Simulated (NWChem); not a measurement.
# Run report: SiH2, single-point calculation

The run: single-point calculation of SiH2. Method and program: B97-D/def2-SVPD, RKS, dispersion own D2 (NWChem 7.3.0).

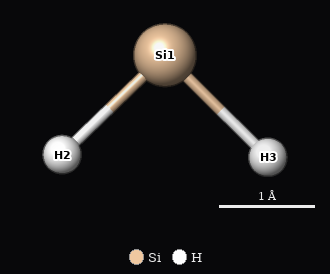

Fig. 1: The structure as given in the input (ball-and-stick view, seen on its broad side; atoms are numbered from 1 in the order of the input). Bond lengths as drawn: H–Si 1.53 Å.

Input
```
start h2si
title "H2Si B97-D"
memory total 2200 mb

geometry units angstrom noautosym nocenter noautoz
  Si       4.277010       3.052490       1.583800
  H        5.548250       3.806650       1.206950
  H        3.505590       4.360750       1.726190
end

basis spherical bse
  Si library def2-SVPD
  H library def2-SVPD
end

dft
  xc becke97-d
  grid fine
  convergence energy 1e-08
  iterations 100
  mulliken
  print low
end

task dft
```

Machine: 1 thread of Intel Xeon (Sapphire Rapids), 16 GiB of memory available, shared host.

Launched with:
```bash
nwchem h2si.nw > h2si.out
```

The program's output
```
Northwest Computational Chemistry Package (NWChem) 7.3.0
             --------------------------------------------------------

           Job information
           ---------------

    nwchem branch   = 7.3.0
    use scalapack   = T
    input           = h2si.nw
    prefix          = h2si.
    data base       = ./h2si.db
    status          = startup
    nproc           =        1

           Memory information
           ------------------

    heap     =     72089598 doubles =      550.0 Mbytes
    stack    =     72089595 doubles =      550.0 Mbytes
    global   =    144179200 doubles =     1100.0 Mbytes (distinct from heap & stack)
    total    =    288358393 doubles =     2200.0 Mbytes
    verify   = yes
    hardfail = no

           Directory information
           ---------------------

  0 permanent = .
  0 scratch   = .

                                NWChem Input Module
                                -------------------

                                    H2Si B97-D
                                    ----------

 Scaling coordinates for geometry "geometry" by  1.889725989
 (inverse scale =  0.529177249)

                             Geometry "geometry" -> ""
                             -------------------------

 Output coordinates in angstroms (scale by  1.889725989 to convert to a.u.)

  No.       Tag          Charge          X              Y              Z
 ---- ---------------- ---------- -------------- -------------- --------------
    1 Si                  14.0000     4.27701000     3.05249000     1.58380000
    2 H                    1.0000     5.54825000     3.80665000     1.20695000
    3 H                    1.0000     3.50559000     4.36075000     1.72619000

      Atomic Mass
      -----------

      Si                27.976930
      H                  1.007825

 Effective nuclear repulsion energy (a.u.)       9.9562759183

            Nuclear Dipole moment (a.u.)
            ----------------------------
        X                 Y               Z
 ---------------- ---------------- ----------------
   130.2625540503    96.1913235995    47.4441031761

            XYZ format geometry
            -------------------
     3
 geometry
 Si                    4.27701000     3.05249000     1.58380000
 H                     5.54825000     3.80665000     1.20695000
 H                     3.50559000     4.36075000     1.72619000

 ==============================================================================
                                internuclear distances
 ------------------------------------------------------------------------------
       center one      |      center two      | atomic units |  angstroms
 ------------------------------------------------------------------------------
    2 H                |   1 Si               |     2.88258  |     1.52539
    3 H                |   1 Si               |     2.88263  |     1.52542
 ------------------------------------------------------------------------------
                         number of included internuclear distances:          2
 ==============================================================================

 ==============================================================================
                                 internuclear angles
 ------------------------------------------------------------------------------
        center 1       |       center 2       |       center 3       |  degrees
 ------------------------------------------------------------------------------
    2 H                |   1 Si               |   3 H                |    91.17
 ------------------------------------------------------------------------------
                            number of included internuclear angles:          1
 ==============================================================================

                      Basis "ao basis" -> "" (spherical)
                      -----
  [basis functions not shown]

 Summary of "ao basis" -> "" (spherical)
 ------------------------------------------------------------------------------
       Tag                 Description            Shells   Functions and Types
 ---------------- ------------------------------  ------  ---------------------
 Si                        def2-SVPD                10       24   5s3p2d
 H                         def2-SVPD                 4        8   2s2p

                                 NWChem DFT Module
                                 -----------------

                                    H2Si B97-D

  Caching 1-el integrals
   Time after variat. SCF:      0.1

     ---------------------------------------------
      Total Density - Mulliken Population Analysis
     ---------------------------------------------

    Atom       Charge   Shell Charges
 -----------   ------   -------------------------------------------------------
    1 Si  14    13.81   2.00  1.99  1.25  0.50  0.05  5.93  0.80  1.19  0.06  0.03
    2 H    1     1.09   0.73  0.32  0.01  0.03
    3 H    1     1.09   0.73  0.32  0.01  0.03
   Time prior to 1st pass:      0.1

           Memory utilization after 1st SCF pass:
           Heap Space remaining (MW):       37.70            37697606
          Stack Space remaining (MW):       72.09            72089244

   convergence    iter        energy       DeltaE   RMS-Dens  Diis-err    time
 ---------------- ----- ----------------- --------- --------- ---------  ------
 d= 0,ls=0.0,diis     1   -290.5020604561 -3.00D+02  1.29D-02  5.84D-02     0.3
 d= 0,ls=0.0,diis     2   -290.5087581390 -6.70D-03  5.94D-03  1.47D-02     0.6
 d= 0,ls=0.0,diis     3   -290.5118365936 -3.08D-03  1.65D-03  1.98D-03     0.8
 d= 0,ls=0.0,diis     4   -290.5122584978 -4.22D-04  4.32D-04  5.94D-05     1.1
 d= 0,ls=0.0,diis     5   -290.5122751908 -1.67D-05  3.88D-05  9.86D-07     1.3
 d= 0,ls=0.0,diis     6   -290.5122754703 -2.79D-07  1.41D-06  1.08D-09     1.5
 d= 0,ls=0.0,diis     7   -290.5122754705 -2.30D-10  1.22D-07  2.61D-11     1.8

         Total DFT energy =     -290.512275470497
      One electron energy =     -421.691321508423
           Coulomb energy =      142.793612046078
    Exchange-Corr. energy =      -21.570297091343
 Nuclear repulsion energy =        9.956275918250

    Dispersion correction =       -0.000544835059

 Numeric. integr. density =       16.000000247112

     Total iterative time =      1.7s

     ---------------------------------------------
      Total Density - Mulliken Population Analysis
     ---------------------------------------------

    Atom       Charge   Shell Charges
 -----------   ------   -------------------------------------------------------
    1 Si  14    14.15   2.00  1.99  1.34  0.47  0.07  5.93  0.99  1.25  0.07  0.05
    2 H    1     0.93   0.75  0.15  0.01  0.01
    3 H    1     0.93   0.75  0.15  0.01  0.01

     -------------------------------------------
      Total Density - Lowdin Population Analysis
     -------------------------------------------

    Atom       Charge   Shell Charges
 -----------   ------   -------------------------------------------------------
    1 Si  14    13.45   2.00  1.96  0.75  0.39  0.23  5.81  1.06  1.10  0.09  0.07
    2 H    1     1.27   0.63  0.37  0.02  0.26
    3 H    1     1.27   0.63  0.37  0.02  0.26

 Task  times  cpu:        1.7s     wall:        1.7s
 Total times  cpu:        1.8s     wall:        1.8s
```

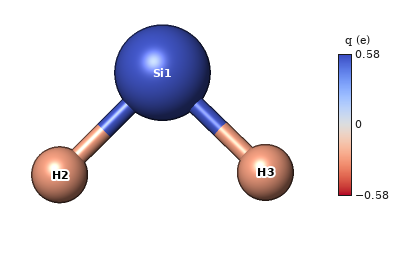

Fig. 2: Löwdin charges, as the colour of each atom (ball-and-stick view, seen on its broad side; atoms are numbered from 1 in the order of the input). By element: Si +0.55 and H −0.27 e.

Results in brief

| quantity | value |
| --- | --- |
| outcome | converged |
| total energy | −290.512275 hartree |
| dispersion energy | −0.000545 hartree |
| wall time | 2.4 s |
| peak memory | 0.11 GiB |
